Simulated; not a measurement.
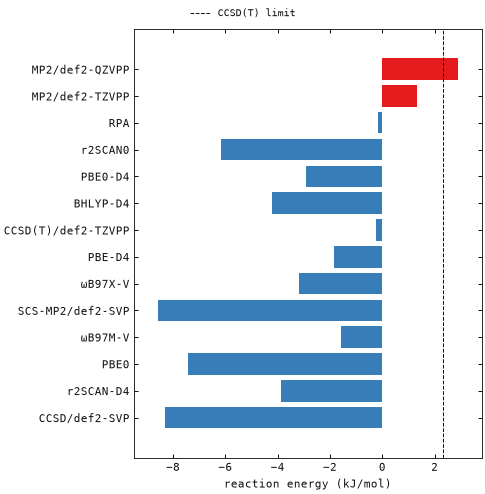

Electronic reaction energy of C₂H₈O₂Si (OC(O)C[SiH3]) + NH₃ (N) → CH₅NO₂ (NC(O)O) + CH₆Si (C[SiH3]) (SMILES in brackets) at several levels (functionals in def2-TZVPP unless a basis is named), isolated molecules at PBE0-D4 triple-zeta geometries, minima by their frequencies, no zero-point or thermal terms. The line is frozen-core CCSD(T) at the basis limit (MP2 extrapolated from triple and quadruple zeta, plus CCSD(T) less MP2 in a smaller set). RPA holds a correlation term that converges slowly with the basis, so part of the distance to the limit is basis error. No dispersion term is added to r2SCAN0 and PBE0. The distance of MP2/def2-QZVPP, MP2/def2-TZVPP, CCSD(T)/def2-TZVPP, SCS-MP2/def2-SVP and CCSD/def2-SVP to the limit includes basis error.

> What do zero-point energy and temperature add?

Zero-point change 1.5 kJ/mol; at 298.15 K and 1 bar the CCSD(T) limit plus thermal terms gives an enthalpy of reaction of 1.7 and a free energy of −1.9 kJ/mol (harmonic PBE0-D4 modes, ideal gas).

> Give the values.

```csv
level,kJ/mol,less CCSD(T) limit
MP2/def2-QZVPP,2.9,0.6
MP2/def2-TZVPP,1.3,−1.0
RPA,−0.2,−2.5
r2SCAN0,−6.2,−8.5
PBE0-D4,−2.9,−5.2
BHLYP-D4,−4.2,−6.5
CCSD(T)/def2-TZVPP,−0.3,−2.6
PBE-D4,−1.8,−4.2
ωB97X-V,−3.2,−5.5
SCS-MP2/def2-SVP,−8.6,−10.9
ωB97M-V,−1.6,−3.9
PBE0,−7.4,−9.8
r2SCAN-D4,−3.9,−6.2
CCSD/def2-SVP,−8.3,−10.6
CCSD(T) limit,2.3,0.0
```

Known limits of this run: one conformer of each flexible molecule.
